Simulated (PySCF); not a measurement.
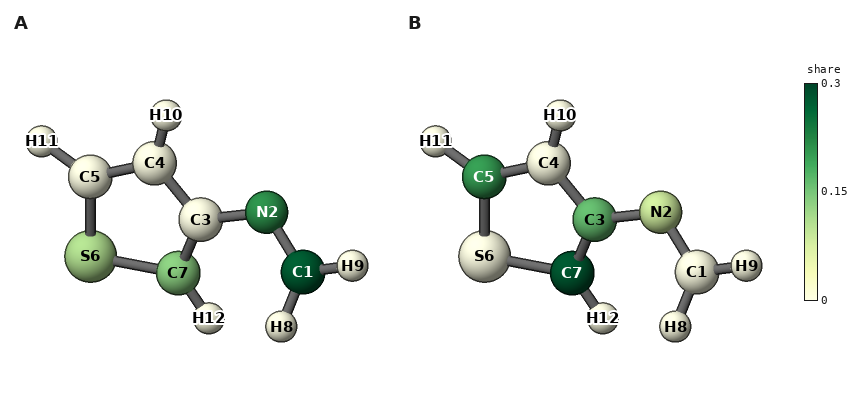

Each panel colours the atoms by their Löwdin share in one orbital (up to four of the largest shares; other atoms are shown as zero). Geometry: a distorted geometry made from a computed GFN2-xTB structure, not a minimum. Method: CAM-B3LYP/def2-SVPD (PySCF 2.14.0).

Question: The panels show the HOMO, LUMO, in some order. Which is which?

Answer: A: LUMO, −0.69 eV; C1 0.27, N2 0.21, C7 0.14, S6 0.11
B: HOMO, −7.84 eV; C7 0.28, C5 0.20, C3 0.16, N2 0.08

Time and hardware: the TDDFT CAM-B3LYP/def2-SVPD run behind this (12 atoms in its input) took 20 s on one thread (processor not recorded).
